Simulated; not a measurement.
# Molecular dynamics, with input and output: WH5Cl2F (part 1 of 3)

System: WH5Cl2F.
Method: RKS PBE/def2-SVP.

It belongs to a series of runs on one base structure; here: dynamics from the highest image of the converged band. Figures and captions count atoms from 1; the log counts them from 0 in places.

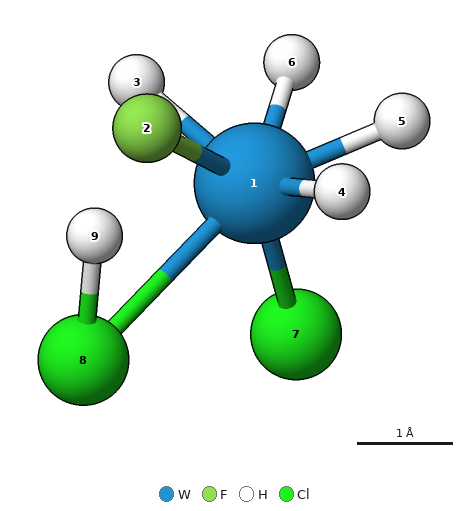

*The input geometry (ball-and-stick view, seen at a tilt; atoms are numbered from 1 in the order of the input). Sticks mark near contacts.*

Bond lengths as drawn: Cl–H 1.48 Å, Cl–W 2.24 to 2.76 Å, F–W 2.12 Å and H–W 1.69 Å.

## Results in brief

```tsv
quantity	value
outcome	finished
mean temperature over the second half	155 K
trajectory	200 steps, 100 fs
ensemble	nve
temperature in the input	100.0 K
time step	0.5 fs
potential energy (last step)	−29648.1450 eV
mean-field energy (last step)	−29648.1450 eV
largest force (length of the vector) (last step)	1.359 eV/Å
hardware	2 threads of Arm Neoverse N1, 24 GiB of memory available, shared host
wall time	15 min (CPU time 28 min)
peak memory	0.17 GiB
```

So short a trajectory is not equilibrated.

## Input file
```yaml
crystal:
  periodic: [false, false, false]
  atoms:
    - { symbol: W, position_ang: [0.108509, 0.115465, -0.019702] }
    - { symbol: F, position_ang: [0.46469, 0.481462, 2.035956] }
    - { symbol: H, position_ang: [1.062587, -1.09773, 0.662636] }
    - { symbol: H, position_ang: [-1.127963, 1.0401, 0.661325] }
    - { symbol: H, position_ang: [-1.478177, -0.334324, -0.374923] }
    - { symbol: H, position_ang: [-0.301675, -1.482068, -0.37458] }
    - { symbol: Cl, position_ang: [0.616117, 0.634118, -2.135959] }
    - { symbol: Cl, position_ang: [1.989851, 2.047411, 0.568519] }
    - { symbol: H, position_ang: [1.308061, 1.347866, 1.674529] }
basis:
  gaussian: { orbitals: def2-SVP }
hamiltonian:
  xc: pbe
md:
  timestep: 0.5
  n_steps: 200
  ensemble: nve
  temperature: 100.0
  initial_velocities: maxwell_boltzmann
  seed: 7493
```

Launch command:
```bash
dft run input.yaml --threads 2 --pin off --max-ram 3072MiB --backend cpu --events-out ev --progress --plain --runs-dir out
```

## The program's output
```
Engine: dft, aarch64-unknown-linux-gnu
Functional definition: PBE
  parameter kappa = 0.804
  parameter beta = 0.06672455060314922
  exchange = pbe_x(kappa = kappa, mu = beta*pi^2/3)
  correlation = pbe_c(beta = beta)
1135 factors; their error is unknown
mean field evaluation 1: about -29645.1765 eV, gradient 3.5e1 eV
mean field evaluation 2: about -29592.8178 eV, gradient 1.6e2 eV
mean field evaluation 4: about -29646.7755 eV, gradient 2.2e1 eV
mean field evaluation 8: about -29647.9697 eV, gradient 2.4e-1 eV
mean field evaluation 16: about -29647.9073 eV, gradient 1.4e-3 eV
mean field -29647.90734649 eV, -1089.5404989102 hartree, gradient 5.5e-5 eV, S^2 0.000000; 0 other end points of the search recorded, 0 dependent functions left out
the calculation of the forces begins
reference -29647.90740920 eV, -1089.5405012148 hartree; 31, 31 occupied and 76, 76 virtual orbitals, 1135 factors
md step     0: t =     0.00 fs  T =   100.0 K  F+E_penalty+E_count = -29647.90734649 eV  E_kin = 0.090482 eV  conserved = -29647.81686449 eV  (30 SCF iters)
these checks for a lower state are left out or cut short: starts, cluster_reference, orbital_swaps, neighbouring_geometries, increment
1135 factors; their error is unknown
mean field -29647.90586654 eV, -1089.5404445230 hartree, gradient 2.1e-5 eV, S^2 0.000000; 0 other end points of the search recorded, 0 dependent functions left out
the calculation of the forces begins
reference -29647.90592925 eV, -1089.5404468275 hartree; 31, 31 occupied and 76, 76 virtual orbitals, 1135 factors
md step     1: t =     0.50 fs  T =    98.4 K  F+E_penalty+E_count = -29647.90586654 eV  E_kin = 0.089016 eV  conserved = -29647.81685053 eV  (33 SCF iters)
[... from here on the SCF iterations and repeated set-up lines of each step are left out, up to the last step ...]
md step     2: t =     1.00 fs  T =    93.9 K  F+E_penalty+E_count = -29647.90179686 eV  E_kin = 0.084978 eV  conserved = -29647.81681883 eV  (34 SCF iters)
md step     3: t =     1.50 fs  T =    87.2 K  F+E_penalty+E_count = -29647.89563150 eV  E_kin = 0.078858 eV  conserved = -29647.81677389 eV  (34 SCF iters)
md step     4: t =     2.00 fs  T =    78.9 K  F+E_penalty+E_count = -29647.88807790 eV  E_kin = 0.071357 eV  conserved = -29647.81672123 eV  (34 SCF iters)
md step     5: t =     2.50 fs  T =    70.0 K  F+E_penalty+E_count = -29647.87996586 eV  E_kin = 0.063299 eV  conserved = -29647.81666729 eV  (34 SCF iters)
md step     6: t =     3.00 fs  T =    61.4 K  F+E_penalty+E_count = -29647.87214850 eV  E_kin = 0.055530 eV  conserved = -29647.81661821 eV  (34 SCF iters)
md step     7: t =     3.50 fs  T =    54.0 K  F+E_penalty+E_count = -29647.86540672 eV  E_kin = 0.048828 eV  conserved = -29647.81657868 eV  (34 SCF iters)
md step     8: t =     4.00 fs  T =    48.4 K  F+E_penalty+E_count = -29647.86036762 eV  E_kin = 0.043815 eV  conserved = -29647.81655291 eV  (34 SCF iters)
md step     9: t =     4.50 fs  T =    45.2 K  F+E_penalty+E_count = -29647.85743937 eV  E_kin = 0.040896 eV  conserved = -29647.81654345 eV  (35 SCF iters)
md step    10: t =     5.00 fs  T =    44.5 K  F+E_penalty+E_count = -29647.85677110 eV  E_kin = 0.040220 eV  conserved = -29647.81655111 eV  (34 SCF iters)
md step    11: t =     5.50 fs  T =    46.0 K  F+E_penalty+E_count = -29647.85824028 eV  E_kin = 0.041665 eV  conserved = -29647.81657486 eV  (34 SCF iters)
md step    12: t =     6.00 fs  T =    49.6 K  F+E_penalty+E_count = -29647.86146957 eV  E_kin = 0.044858 eV  conserved = -29647.81661190 eV  (33 SCF iters)
md step    13: t =     6.50 fs  T =    54.4 K  F+E_penalty+E_count = -29647.86587259 eV  E_kin = 0.049215 eV  conserved = -29647.81665781 eV  (33 SCF iters)
md step    14: t =     7.00 fs  T =    59.7 K  F+E_penalty+E_count = -29647.87072518 eV  E_kin = 0.054018 eV  conserved = -29647.81670670 eV  (34 SCF iters)
md step    15: t =     7.50 fs  T =    64.7 K  F+E_penalty+E_count = -29647.87525700 eV  E_kin = 0.058505 eV  conserved = -29647.81675234 eV  (34 SCF iters)
md step    16: t =     8.00 fs  T =    68.5 K  F+E_penalty+E_count = -29647.87875230 eV  E_kin = 0.061964 eV  conserved = -29647.81678813 eV  (34 SCF iters)
md step    17: t =     8.50 fs  T =    70.6 K  F+E_penalty+E_count = -29647.88065106 eV  E_kin = 0.063842 eV  conserved = -29647.81680923 eV  (32 SCF iters)
md step    18: t =     9.00 fs  T =    70.5 K  F+E_penalty+E_count = -29647.88063201 eV  E_kin = 0.063820 eV  conserved = -29647.81681166 eV  (34 SCF iters)
md step    19: t =     9.50 fs  T =    68.4 K  F+E_penalty+E_count = -29647.87866949 eV  E_kin = 0.061875 eV  conserved = -29647.81679440 eV  (34 SCF iters)
md step    20: t =    10.00 fs  T =    64.4 K  F+E_penalty+E_count = -29647.87504708 eV  E_kin = 0.058288 eV  conserved = -29647.81675943 eV  (33 SCF iters)
md step    21: t =    10.50 fs  T =    59.3 K  F+E_penalty+E_count = -29647.87032322 eV  E_kin = 0.053611 eV  conserved = -29647.81671217 eV  (34 SCF iters)
md step    22: t =    11.00 fs  T =    53.7 K  F+E_penalty+E_count = -29647.86524702 eV  E_kin = 0.048587 eV  conserved = -29647.81666025 eV  (34 SCF iters)
md step    23: t =    11.50 fs  T =    48.7 K  F+E_penalty+E_count = -29647.86063667 eV  E_kin = 0.044024 eV  conserved = -29647.81661266 eV  (34 SCF iters)
md step    24: t =    12.00 fs  T =    44.9 K  F+E_penalty+E_count = -29647.85723876 eV  E_kin = 0.040661 eV  conserved = -29647.81657801 eV  (34 SCF iters)
md step    25: t =    12.50 fs  T =    43.1 K  F+E_penalty+E_count = -29647.85559539 eV  E_kin = 0.039033 eV  conserved = -29647.81656230 eV  (34 SCF iters)
md step    26: t =    13.00 fs  T =    43.5 K  F+E_penalty+E_count = -29647.85594798 eV  E_kin = 0.039380 eV  conserved = -29647.81656798 eV  (34 SCF iters)
md step    27: t =    13.50 fs  T =    46.0 K  F+E_penalty+E_count = -29647.85819798 eV  E_kin = 0.041604 eV  conserved = -29647.81659384 eV  (34 SCF iters)
md step    28: t =    14.00 fs  T =    50.1 K  F+E_penalty+E_count = -29647.86193124 eV  E_kin = 0.045297 eV  conserved = -29647.81663425 eV  (34 SCF iters)
md step    29: t =    14.50 fs  T =    55.1 K  F+E_penalty+E_count = -29647.86650286 eV  E_kin = 0.049822 eV  conserved = -29647.81668135 eV  (34 SCF iters)
md step    30: t =    15.00 fs  T =    60.2 K  F+E_penalty+E_count = -29647.87115958 eV  E_kin = 0.054433 eV  conserved = -29647.81672661 eV  (34 SCF iters)
md step    31: t =    15.50 fs  T =    64.6 K  F+E_penalty+E_count = -29647.87517357 eV  E_kin = 0.058411 eV  conserved = -29647.81676249 eV  (34 SCF iters)
md step    32: t =    16.00 fs  T =    67.6 K  F+E_penalty+E_count = -29647.87796128 eV  E_kin = 0.061177 eV  conserved = -29647.81678379 eV  (34 SCF iters)
md step    33: t =    16.50 fs  T =    68.9 K  F+E_penalty+E_count = -29647.87916714 eV  E_kin = 0.062379 eV  conserved = -29647.81678821 eV  (34 SCF iters)
md step    34: t =    17.00 fs  T =    68.4 K  F+E_penalty+E_count = -29647.87870219 eV  E_kin = 0.061926 eV  conserved = -29647.81677639 eV  (34 SCF iters)
md step    35: t =    17.50 fs  T =    66.3 K  F+E_penalty+E_count = -29647.87673746 eV  E_kin = 0.059986 eV  conserved = -29647.81675107 eV  (34 SCF iters)
md step    36: t =    18.00 fs  T =    62.9 K  F+E_penalty+E_count = -29647.87366068 eV  E_kin = 0.056944 eV  conserved = -29647.81671674 eV  (32 SCF iters)
md step    37: t =    18.50 fs  T =    58.9 K  F+E_penalty+E_count = -29647.87000654 eV  E_kin = 0.053328 eV  conserved = -29647.81667844 eV  (34 SCF iters)
md step    38: t =    19.00 fs  T =    55.0 K  F+E_penalty+E_count = -29647.86637511 eV  E_kin = 0.049734 eV  conserved = -29647.81664133 eV  (34 SCF iters)
md step    39: t =    19.50 fs  T =    51.7 K  F+E_penalty+E_count = -29647.86334917 eV  E_kin = 0.046739 eV  conserved = -29647.81661037 eV  (34 SCF iters)
md step    40: t =    20.00 fs  T =    49.5 K  F+E_penalty+E_count = -29647.86141918 eV  E_kin = 0.044830 eV  conserved = -29647.81658898 eV  (34 SCF iters)
md step    41: t =    20.50 fs  T =    49.0 K  F+E_penalty+E_count = -29647.86092524 eV  E_kin = 0.044346 eV  conserved = -29647.81657953 eV  (34 SCF iters)
md step    42: t =    21.00 fs  T =    50.2 K  F+E_penalty+E_count = -29647.86201742 eV  E_kin = 0.045435 eV  conserved = -29647.81658250 eV  (34 SCF iters)
md step    43: t =    21.50 fs  T =    53.1 K  F+E_penalty+E_count = -29647.86464116 eV  E_kin = 0.048043 eV  conserved = -29647.81659861 eV  (34 SCF iters)
md step    44: t =    22.00 fs  T =    57.4 K  F+E_penalty+E_count = -29647.86853971 eV  E_kin = 0.051914 eV  conserved = -29647.81662560 eV  (34 SCF iters)
md step    45: t =    22.50 fs  T =    62.6 K  F+E_penalty+E_count = -29647.87328370 eV  E_kin = 0.056623 eV  conserved = -29647.81666060 eV  (34 SCF iters)
md step    46: t =    23.00 fs  T =    68.1 K  F+E_penalty+E_count = -29647.87831750 eV  E_kin = 0.061618 eV  conserved = -29647.81669969 eV  (34 SCF iters)
md step    47: t =    23.50 fs  T =    73.3 K  F+E_penalty+E_count = -29647.88302221 eV  E_kin = 0.066284 eV  conserved = -29647.81673821 eV  (34 SCF iters)
md step    48: t =    24.00 fs  T =    77.4 K  F+E_penalty+E_count = -29647.88679017 eV  E_kin = 0.070019 eV  conserved = -29647.81677148 eV  (34 SCF iters)
md step    49: t =    24.50 fs  T =    79.9 K  F+E_penalty+E_count = -29647.88910285 eV  E_kin = 0.072308 eV  conserved = -29647.81679445 eV  (34 SCF iters)
md step    50: t =    25.00 fs  T =    80.5 K  F+E_penalty+E_count = -29647.88960692 eV  E_kin = 0.072804 eV  conserved = -29647.81680339 eV  (33 SCF iters)
md step    51: t =    25.50 fs  T =    78.9 K  F+E_penalty+E_count = -29647.88817492 eV  E_kin = 0.071379 eV  conserved = -29647.81679598 eV  (34 SCF iters)
md step    52: t =    26.00 fs  T =    75.3 K  F+E_penalty+E_count = -29647.88494186 eV  E_kin = 0.068170 eV  conserved = -29647.81677181 eV  (34 SCF iters)
md step    53: t =    26.50 fs  T =    70.3 K  F+E_penalty+E_count = -29647.88030785 eV  E_kin = 0.063575 eV  conserved = -29647.81673320 eV  (34 SCF iters)
md step    54: t =    27.00 fs  T =    64.3 K  F+E_penalty+E_count = -29647.87489938 eV  E_kin = 0.058214 eV  conserved = -29647.81668505 eV  (34 SCF iters)
md step    55: t =    27.50 fs  T =    58.4 K  F+E_penalty+E_count = -29647.86948956 eV  E_kin = 0.052855 eV  conserved = -29647.81663442 eV  (31 SCF iters)
md step    56: t =    28.00 fs  T =    53.4 K  F+E_penalty+E_count = -29647.86488531 eV  E_kin = 0.048296 eV  conserved = -29647.81658967 eV  (34 SCF iters)
md step    57: t =    28.50 fs  T =    50.0 K  F+E_penalty+E_count = -29647.86179789 eV  E_kin = 0.045239 eV  conserved = -29647.81655862 eV  (34 SCF iters)
md step    58: t =    29.00 fs  T =    48.8 K  F+E_penalty+E_count = -29647.86072085 eV  E_kin = 0.044174 eV  conserved = -29647.81654678 eV  (34 SCF iters)
md step    59: t =    29.50 fs  T =    50.0 K  F+E_penalty+E_count = -29647.86184146 eV  E_kin = 0.045285 eV  conserved = -29647.81655650 eV  (34 SCF iters)
md step    60: t =    30.00 fs  T =    53.5 K  F+E_penalty+E_count = -29647.86500445 eV  E_kin = 0.048418 eV  conserved = -29647.81658630 eV  (34 SCF iters)
md step    61: t =    30.50 fs  T =    58.7 K  F+E_penalty+E_count = -29647.86973777 eV  E_kin = 0.053107 eV  conserved = -29647.81663074 eV  (34 SCF iters)
md step    62: t =    31.00 fs  T =    64.8 K  F+E_penalty+E_count = -29647.87533634 eV  E_kin = 0.058654 eV  conserved = -29647.81668195 eV  (34 SCF iters)
md step    63: t =    31.50 fs  T =    71.0 K  F+E_penalty+E_count = -29647.88098528 eV  E_kin = 0.064254 eV  conserved = -29647.81673173 eV  (34 SCF iters)
md step    64: t =    32.00 fs  T =    76.4 K  F+E_penalty+E_count = -29647.88589455 eV  E_kin = 0.069123 eV  conserved = -29647.81677126 eV  (33 SCF iters)
md step    65: t =    32.50 fs  T =    80.3 K  F+E_penalty+E_count = -29647.88942548 eV  E_kin = 0.072630 eV  conserved = -29647.81679545 eV  (33 SCF iters)
md step    66: t =    33.00 fs  T =    82.2 K  F+E_penalty+E_count = -29647.89117847 eV  E_kin = 0.074377 eV  conserved = -29647.81680157 eV  (32 SCF iters)
md step    67: t =    33.50 fs  T =    82.1 K  F+E_penalty+E_count = -29647.89103835 eV  E_kin = 0.074248 eV  conserved = -29647.81679001 eV  (34 SCF iters)
md step    68: t =    34.00 fs  T =    80.0 K  F+E_penalty+E_count = -29647.88917205 eV  E_kin = 0.072409 eV  conserved = -29647.81676346 eV  (34 SCF iters)
md step    69: t =    34.50 fs  T =    76.5 K  F+E_penalty+E_count = -29647.88598692 eV  E_kin = 0.069261 eV  conserved = -29647.81672625 eV  (33 SCF iters)
md step    70: t =    35.00 fs  T =    72.3 K  F+E_penalty+E_count = -29647.88206115 eV  E_kin = 0.065377 eV  conserved = -29647.81668404 eV  (34 SCF iters)
md step    71: t =    35.50 fs  T =    67.9 K  F+E_penalty+E_count = -29647.87805760 eV  E_kin = 0.061416 eV  conserved = -29647.81664210 eV  (34 SCF iters)
md step    72: t =    36.00 fs  T =    64.1 K  F+E_penalty+E_count = -29647.87463685 eV  E_kin = 0.058031 eV  conserved = -29647.81660560 eV  (34 SCF iters)
md step    73: t =    36.50 fs  T =    61.7 K  F+E_penalty+E_count = -29647.87237616 eV  E_kin = 0.055798 eV  conserved = -29647.81657856 eV  (33 SCF iters)
md step    74: t =    37.00 fs  T =    60.9 K  F+E_penalty+E_count = -29647.87170442 eV  E_kin = 0.055141 eV  conserved = -29647.81656375 eV  (31 SCF iters)
md step    75: t =    37.50 fs  T =    62.2 K  F+E_penalty+E_count = -29647.87285682 eV  E_kin = 0.056294 eV  conserved = -29647.81656256 eV  (33 SCF iters)
md step    76: t =    38.00 fs  T =    65.5 K  F+E_penalty+E_count = -29647.87585206 eV  E_kin = 0.059277 eV  conserved = -29647.81657494 eV  (34 SCF iters)
md step    77: t =    38.50 fs  T =    70.6 K  F+E_penalty+E_count = -29647.88049311 eV  E_kin = 0.063894 eV  conserved = -29647.81659954 eV  (34 SCF iters)
md step    78: t =    39.00 fs  T =    77.1 K  F+E_penalty+E_count = -29647.88639007 eV  E_kin = 0.069756 eV  conserved = -29647.81663359 eV  (34 SCF iters)
md step    79: t =    39.50 fs  T =    84.4 K  F+E_penalty+E_count = -29647.89300388 eV  E_kin = 0.076331 eV  conserved = -29647.81667336 eV  (33 SCF iters)
md step    80: t =    40.00 fs  T =    91.7 K  F+E_penalty+E_count = -29647.89970580 eV  E_kin = 0.082992 eV  conserved = -29647.81671387 eV  (34 SCF iters)
md step    81: t =    40.50 fs  T =    98.5 K  F+E_penalty+E_count = -29647.90585138 eV  E_kin = 0.089100 eV  conserved = -29647.81675142 eV  (34 SCF iters)
md step    82: t =    41.00 fs  T =   104.0 K  F+E_penalty+E_count = -29647.91085437 eV  E_kin = 0.094073 eV  conserved = -29647.81678103 eV  (34 SCF iters)
md step    83: t =    41.50 fs  T =   107.7 K  F+E_penalty+E_count = -29647.91426175 eV  E_kin = 0.097463 eV  conserved = -29647.81679866 eV  (33 SCF iters)
md step    84: t =    42.00 fs  T =   109.4 K  F+E_penalty+E_count = -29647.91581485 eV  E_kin = 0.099013 eV  conserved = -29647.81680203 eV  (32 SCF iters)
md step    85: t =    42.50 fs  T =   109.1 K  F+E_penalty+E_count = -29647.91548696 eV  E_kin = 0.098696 eV  conserved = -29647.81679064 eV  (33 SCF iters)
md step    86: t =    43.00 fs  T =   106.9 K  F+E_penalty+E_count = -29647.91349016 eV  E_kin = 0.096724 eV  conserved = -29647.81676606 eV  (34 SCF iters)
md step    87: t =    43.50 fs  T =   103.4 K  F+E_penalty+E_count = -29647.91024661 eV  E_kin = 0.093514 eV  conserved = -29647.81673242 eV  (34 SCF iters)
md step    88: t =    44.00 fs  T =    99.1 K  F+E_penalty+E_count = -29647.90632376 eV  E_kin = 0.089628 eV  conserved = -29647.81669536 eV  (34 SCF iters)
md step    89: t =    44.50 fs  T =    94.7 K  F+E_penalty+E_count = -29647.90234397 eV  E_kin = 0.085683 eV  conserved = -29647.81666101 eV  (33 SCF iters)
md step    90: t =    45.00 fs  T =    90.9 K  F+E_penalty+E_count = -29647.89888530 eV  E_kin = 0.082250 eV  conserved = -29647.81663538 eV  (32 SCF iters)
md step    91: t =    45.50 fs  T =    88.2 K  F+E_penalty+E_count = -29647.89639143 eV  E_kin = 0.079770 eV  conserved = -29647.81662179 eV  (34 SCF iters)
md step    92: t =    46.00 fs  T =    86.8 K  F+E_penalty+E_count = -29647.89511438 eV  E_kin = 0.078493 eV  conserved = -29647.81662116 eV  (34 SCF iters)
md step    93: t =    46.50 fs  T =    86.7 K  F+E_penalty+E_count = -29647.89509725 eV  E_kin = 0.078465 eV  conserved = -29647.81663180 eV  (31 SCF iters)
md step    94: t =    47.00 fs  T =    87.9 K  F+E_penalty+E_count = -29647.89619663 eV  E_kin = 0.079546 eV  conserved = -29647.81665057 eV  (32 SCF iters)
md step    95: t =    47.50 fs  T =    90.0 K  F+E_penalty+E_count = -29647.89812964 eV  E_kin = 0.081456 eV  conserved = -29647.81667405 eV  (34 SCF iters)
md step    96: t =    48.00 fs  T =    92.6 K  F+E_penalty+E_count = -29647.90052670 eV  E_kin = 0.083827 eV  conserved = -29647.81669954 eV  (34 SCF iters)
md step    97: t =    48.50 fs  T =    95.3 K  F+E_penalty+E_count = -29647.90297573 eV  E_kin = 0.086251 eV  conserved = -29647.81672501 eV  (34 SCF iters)
md step    98: t =    49.00 fs  T =    97.6 K  F+E_penalty+E_count = -29647.90505668 eV  E_kin = 0.088308 eV  conserved = -29647.81674876 eV  (34 SCF iters)
md step    99: t =    49.50 fs  T =    99.0 K  F+E_penalty+E_count = -29647.90637500 eV  E_kin = 0.089607 eV  conserved = -29647.81676847 eV  (34 SCF iters)
md step   100: t =    50.00 fs  T =    99.3 K  F+E_penalty+E_count = -29647.90660423 eV  E_kin = 0.089824 eV  conserved = -29647.81678042 eV  (34 SCF iters)
md step   101: t =    50.50 fs  T =    98.1 K  F+E_penalty+E_count = -29647.90554067 eV  E_kin = 0.088759 eV  conserved = -29647.81678142 eV  (34 SCF iters)
md step   102: t =    51.00 fs  T =    95.5 K  F+E_penalty+E_count = -29647.90315440 eV  E_kin = 0.086385 eV  conserved = -29647.81676969 eV  (34 SCF iters)
md step   103: t =    51.50 fs  T =    91.6 K  F+E_penalty+E_count = -29647.89961843 eV  E_kin = 0.082873 eV  conserved = -29647.81674523 eV  (34 SCF iters)
```
